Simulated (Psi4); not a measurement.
**PBE/6-311+G(d,p) run of BCl2F (dichlorofluoroborane)**

What is the vertical singlet–triplet gap of BCl2F (dichlorofluoroborane) at PBE/6-311+G**? 

Program for the calculation: Psi4 1.11.

1 further run of the same task is left out (set aside as unsound or not needed).

### Step 1. The system as given

BCl2F: 4 atoms, total charge 0, spin state singlet. As SMILES, `FB(Cl)Cl`. The shape is that of a PBE0-D4/def2-TZVP optimisation.

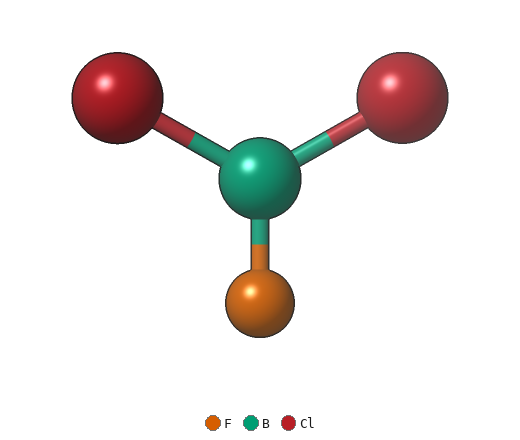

Viewed from a chosen angle; fluorine orange, boron teal, chlorine red.

### Step 2. Energy and forces at PBE/6-311+G(d,p)

input.inp

```
memory 1.6 GB

molecule {
  0 1
  F
  B 1 r2
  Cl 2 r3 1 a3
  Cl 2 r4 1 a4 3 d4

  r2 = 1.31022
  r3 = 1.73877
  a3 = 119.25945
  r4 = 1.738768
  a4 = 119.25911
  d4 = 179.99951
  units angstrom
  symmetry c1
  no_reorient
  no_com
}

set {
  puream true
  e_convergence 1e-09
  d_convergence 1e-08
  scf_type pk
  dft_radial_points 99
  dft_spherical_points 590
}

energy_value, wavefunction = gradient("pbe/6-311+G**", return_wfn=True)
```

Launch:

```
$ psi4 -i input.inp -o input.out -n 1
```

input.out:

```text
[...]
  Running in c1 symmetry.
[...]
  Nuclear repulsion =  181.669089852411787
[...]
  Multiplicity = 1
[...]
  Nalpha       = 24
  Nbeta        = 24
[...]
    Number of basis functions: 104
[...]
   @RKS iter   1: -1044.66036891110116   -4.51518e-02   5.41525e-03 DIIS/ADIIS
[...]
   @RKS iter  11: -1044.78584350167898   -1.13687e-12   9.11963e-10 DIIS
[...]
    Orbital Energies [Eh]
    ---------------------
    Doubly Occupied:
       1A   -100.716367     2A   -100.716366     3A    -24.299506
       4A     -9.211530     5A     -9.211504     6A     -7.035387
       7A     -7.035386     8A     -7.029276     9A     -7.029276
      10A     -7.026954    11A     -7.026954    12A     -6.656156
      13A     -1.159493    14A     -0.810529    15A     -0.782129
      16A     -0.532433    17A     -0.460892    18A     -0.455295
      19A     -0.447240    20A     -0.365073    21A     -0.343292
      22A     -0.328614    23A     -0.315003    24A     -0.295478
[...]
  @RKS Final Energy: -1044.78584350167898
   => Energetics <=
    Nuclear Repulsion Energy =            181.6690898524117870
    One-Electron Energy =               -1804.3641992923153339
    Two-Electron Energy =                 648.4415058774854970
    DFT Exchange-Correlation Energy =     -70.5322399392609185
    Empirical Dispersion Energy =           0.0000000000000000
    VV10 Nonlocal Energy =                  0.0000000000000000
    Total Energy =                      -1044.7858435016789826
[...]
 Multipole Moments:
 ------------------------------------------------------------------------------------
     Multipole            Electronic (a.u.)      Nuclear  (a.u.)        Total (a.u.)
 ------------------------------------------------------------------------------------
 L = 1.  Multiply by 2.5417464519 to convert [e a0] to [Debye]
 Dipole X            :         -0.0000076            0.0000050           -0.0000025
 Dipole Y            :         -0.0000011            0.0000013            0.0000002
 Dipole Z            :         -0.8756547            0.9685145            0.0928598
 Magnitude           :                                                    0.0928598
[...]
  -Total Gradient:
     Atom            X                  Y                   Z
    ------   -----------------  -----------------  -----------------
       1        0.000000279892     0.000000516752     0.017396903481
       2       -0.000000657577     0.000000347102    -0.010359856071
       3        0.000000218908     0.006932777899    -0.003517447472
       4        0.000000159610    -0.006933641832    -0.003518324260
[...]
```

Run time: 13 s. Hardware: 1 thread of Intel Xeon 6975P-C (Granite Rapids), shared host; peak memory 0.61 GiB.

### Step 3. The triplet, same level

bcl2f.in

```
memory 1600 mb

molecule {
  0 3
  F      0.114370    -1.165320    -0.781190
  B      0.007910    -0.080610    -0.054040
  Cl    -1.549540     0.373780     0.571420
  Cl     1.427260     0.872140     0.263810
  units angstrom
  symmetry c1
}

set {
  reference            uks
  puream               true
  e_convergence        1e-09
  d_convergence        1e-08
  scf_type             pk
  dft_radial_points    99
  dft_spherical_points 590
  maxiter              100
}

e, wfn = gradient("pbe/6-311+G**", return_wfn=True)
oeprop(wfn, "WIBERG_LOWDIN_INDICES", "MAYER_INDICES", "DIPOLE", title="PBE")
```

Launch:

```
$ psi4 -i bcl2f.in -o bcl2f.out -n 1
```

bcl2f.out:

```text
[...]
  Running in c1 symmetry.
[...]
  Nuclear repulsion =  181.669072785720459
[...]
  Multiplicity = 3
[...]
  Nalpha       = 25
  Nbeta        = 23
[...]
    Number of basis functions: 104
[...]
   @UKS iter   1: -1044.33763022054177    2.77587e-01   6.61810e-03 ADIIS/DIIS
[...]
   @UKS iter  14: -1044.55860098053313   -1.09139e-11   4.53564e-09 DIIS
[...]
   @S^2 Observed:                2.003447178E+00
[...]
    Orbital Energies [Eh]
    ---------------------
    Alpha Occupied:
       1A   -100.758077     2A   -100.758076     3A    -24.264129
       4A     -9.250438     5A     -9.250412     6A     -7.076108
       7A     -7.076108     8A     -7.070828     9A     -7.070827
      10A     -7.064039    11A     -7.064039    12A     -6.564198
      13A     -1.124622    14A     -0.835309    15A     -0.811044
      16A     -0.509782    17A     -0.458504    18A     -0.455211
      19A     -0.418861    20A     -0.371463    21A     -0.365601
      22A     -0.350501    23A     -0.343880    24A     -0.334229
      25A     -0.070755
    Alpha Virtual:
[...]
  @UKS Final Energy: -1044.55860098053313
   => Energetics <=
    Nuclear Repulsion Energy =            181.6690727857204593
    One-Electron Energy =               -1803.7170212371488560
    Two-Electron Energy =                 648.0039738405253047
    DFT Exchange-Correlation Energy =     -70.5146263696299513
    Empirical Dispersion Energy =           0.0000000000000000
    VV10 Nonlocal Energy =                  0.0000000000000000
    Total Energy =                      -1044.5586009805331287
[...]
  -Total Gradient:
     Atom            X                  Y                   Z
    ------   -----------------  -----------------  -----------------
       1       -0.005590940278     0.056967744540     0.038188382598
       2        0.002036308904    -0.020740035745    -0.013901420296
       3        0.027230956992    -0.013851291163    -0.014772940857
       4       -0.023676513265    -0.022374505249    -0.009512738373
[...]
 Multipole Moments:
 ------------------------------------------------------------------------------------
     Multipole            Electronic (a.u.)      Nuclear  (a.u.)        Total (a.u.)
 ------------------------------------------------------------------------------------
 L = 1.  Multiply by 2.5417464519 to convert [e a0] to [Debye]
 Dipole X            :          0.0318303           -0.0786930           -0.0468627
 Dipole Y            :         -0.3242982            0.8018151            0.4775169
 Dipole Z            :         -0.2173901            0.5375133            0.3201232
 Magnitude           :                                                    0.5767993
[...]
```

Wall time 19 s (1 thread of Intel Xeon 6975P-C (Granite Rapids), shared host); peak memory 0.69 GiB.

### Step 4. Results

At PBE/6-311+G**:

| quantity | value |
| --- | --- |
| singlet: total energy | -1044.78584 Eh |
| singlet: dipole moment | 0.24 D |
| singlet: HOMO energy | -8.04 eV |
| singlet: LUMO energy | -2.10 eV |
| singlet: HOMO–LUMO gap | 5.94 eV |
| singlet: largest force on an atom | 0.895 eV/Å |
| triplet: total energy | -1044.55860 Eh |
| triplet: dipole moment | 1.47 D |
| triplet: HOMO energy (highest over α and β) | -1.93 eV |
| triplet: ⟨S²⟩ | 2.003 |
| triplet: largest force on an atom | 3.538 eV/Å |
| vertical energy of the triplet above the singlet | 6.184 eV |

At this shape the triplet lies 6.18 eV (597 kJ/mol) above the singlet. The largest force (singlet) is 0.89 eV/Å: the shape isn't a stationary point for this species at this level.
